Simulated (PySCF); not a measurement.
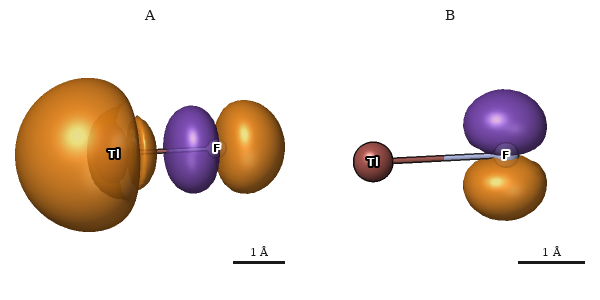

Figure. TlF. Two frontier orbitals, each drawn at the value that holds 80 % of its norm (orange and purple are the two phases), in no order; of a degenerate pair one member is drawn.

Core potentials replace the inner electrons of Tl.

Method: PBE0/def2-TZVPP, non-relativistic Hamiltonian with scalar-relativistic core potentials where named, at a bond length of 2.102 Å (PySCF).

> Label each orbital by symmetry, say whether it is occupied, and order them by energy.

Orbital B: π, occupied, −8.80 eV; mainly on F (95 %).
Orbital A: σ, occupied, −7.87 eV; shared between the atoms (Tl 50 %, F 50 %).
